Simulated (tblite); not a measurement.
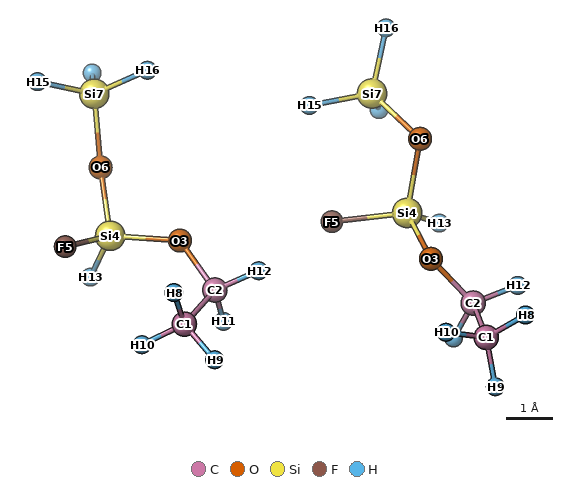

Two geometries of C2H9FO2Si2, drawn at one scale. One is the start of a relaxation, the other its converged end. A ball-and-stick model, seen from a free direction.

These are results of GFN2-xTB geometry optimisation, gas phase (tblite 0.8.0), not measurements. 

Question: Which one is relaxed?

Answer: The left one is the relaxed one. The largest move after the best rigid fit is that of an H atom, 1.86 Å. By element the largest moves are H 1.86 Å, F 1.55 Å, O 1.46 Å, C 0.63 Å, Si 0.58 Å. Among the contacts that change: Si–Si 2.756 → 3.146 Å, O–Si 1.713 → 1.597 Å, O–Si 1.688 → 1.602 Å, O–Si 1.706 → 1.625 Å. Among the angles between lasting bonds that change: Si–O–Si 107.4° → 155.1°, C–O–Si 116.9° → 131.9°, O–C–H 115.0° → 106.1°. Groups turn about O–Si by about 135°, C–O by about 130°, O–Si by about 85°. The energy falls by 27.4 kcal/mol in 250 geometry steps.

Timing: the GFN2-xTB geometry optimisation behind this (16 atoms in its input) took 3.1 s of wall time on one thread of Arm Neoverse N1, with a peak memory of 0.18 GiB. The host was shared with other jobs, which can slow a run.
